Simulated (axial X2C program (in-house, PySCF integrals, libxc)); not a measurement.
## Run report: DsH, relativistic diatomic calculation

- system: DsH, single determinant with M_S = 1/2 and |Λ| = 2.
- method: PBE0, spin-free X2C-1e, Ds dyall-cv3z, H dyall-v3z (cores contracted) (axial X2C program (in-house, PySCF integrals, libxc))

## Input file
```
{"zs": [110, 1], "q": 0, "bas": ["dyall-cv3z", "dyall-v3z"], "levels": ["PBE0", "HF", "B3LYP"], "cc": true, "r0": 1.6, "thr": -2.0, "nmax": 90, "npts": 10, "nst": 2, "ntry": 6}
```

The line is the task of a batch: nuclear charges, charge, bases, the levels to run, a first guess of the distance and further settings. This report covers PBE0 without spin-orbit coupling. The log is that of the reference distance 1.555 Å, started from orbitals converged before.

Hardware: 1 thread of Arm Neoverse N1, 16 GiB of memory available, shared host.

The run was one of a batch that the task file lists, launched with:
```bash
python <driver script> task.json out
```

## Output
```
spin-free X2C-1e  PBE0
basis functions 238  fitting functions 1036  grid points 5064
iter        total energy     max residual
   1     -44778.102550095     8.01e-06
   2     -44778.102550094     1.27e-05
converged
one-electron -60345.82040424  Coulomb 16221.78163163  exact exchange -169.40594768  xc functional -522.09158749  nuclear repulsion 37.43375769
```

## The points of the curve

```tsv
R (Å)	E (hartree)	dipole (D; origin at the first atom, positive when the second is positive)	highest filled (eV)	lowest empty (eV)
1.353	−44778.078371	−0.44	−7.02	−3.85
1.415	−44778.092806	−0.41	−7.02	−3.85
1.462	−44778.098978	−0.39	−7.02	−3.85
1.508	−44778.102014	−0.36	−7.01	−3.85
1.555	−44778.102550	−0.33	−7.01	−3.85
1.609	−44778.100687	−0.30	−7.02	−3.85
1.664	−44778.096753	−0.26	−7.02	−3.85
1.734	−44778.089507	−0.21	−7.02	−3.85
1.819	−44778.078412	−0.15	−7.03	−3.86
1.944	−44778.060004	−0.07	−7.04	−3.87
```

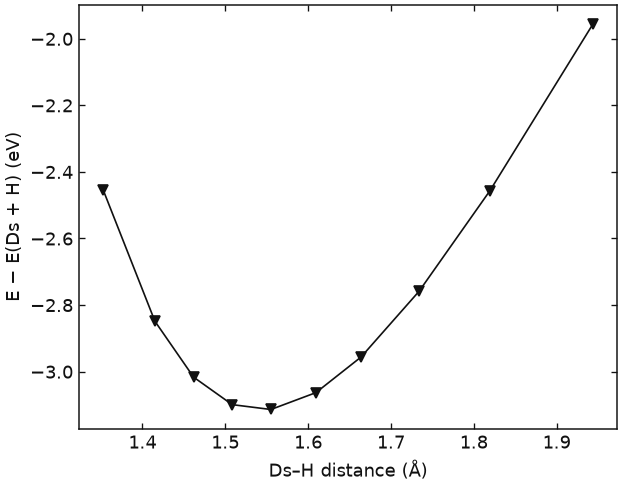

*Energy at 10 bond lengths, for one set of occupations held fixed; the line joins the points.*

A polynomial of degree 6 through 9 points gives rₑ = 1.543 Å, ωₑ = 2673 cm⁻¹, ωₑxₑ = 41 cm⁻¹ and Bₑ = 7.053 cm⁻¹. The minimum lies 3.12 eV below Ds + H, each computed as one determinant at the same level.

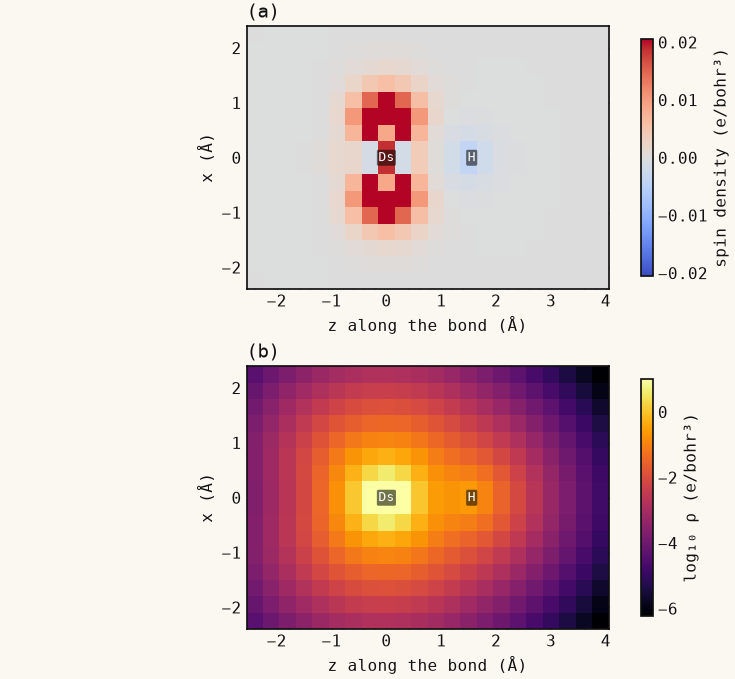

*(a) spin density; (b) electron density on a logarithmic scale, in a plane that holds the axis, at 1.55 Å, on points 0.3 Å apart (one half computed, the other mirrored); the structure near the nuclei is finer than these points.*

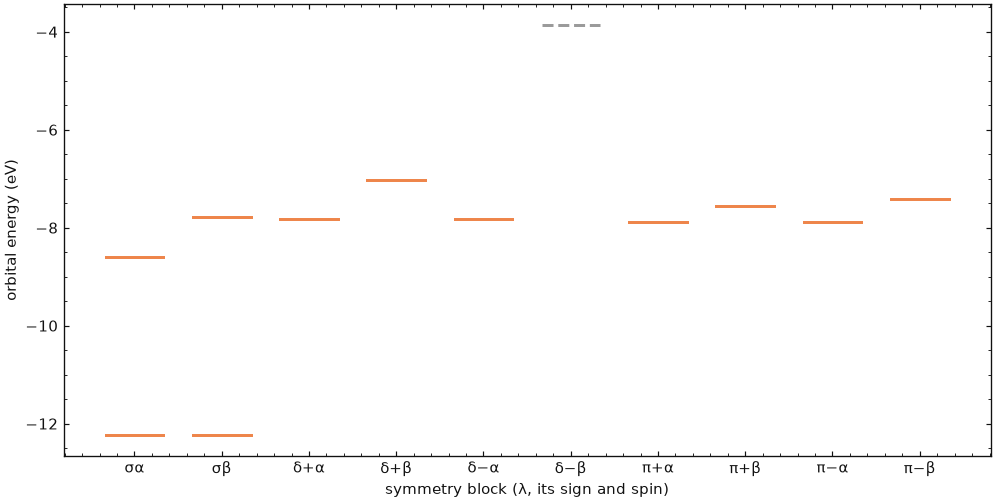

*Orbital energies near the frontier at 1.55 Å, filled (solid) and empty (dashed); a label such as π−α means λ = −1 and α spin.*

The highest filled orbital (δ+β; 100 % Ds d) lies at −7.01 eV, the lowest empty one (δ−β; 100 % Ds d) at −3.85 eV.

## Key numbers

- outcome: converged
- bond length rₑ: 1.543 Å
- ωₑ: 2673 cm⁻¹
- energy at the minimum: −44778.10262 hartree
- depth below the fragments: 3.12 eV
- largest ⟨S²⟩ along the curve: 0.76
- wall time: 12 s
- peak memory: 0.75 GiB
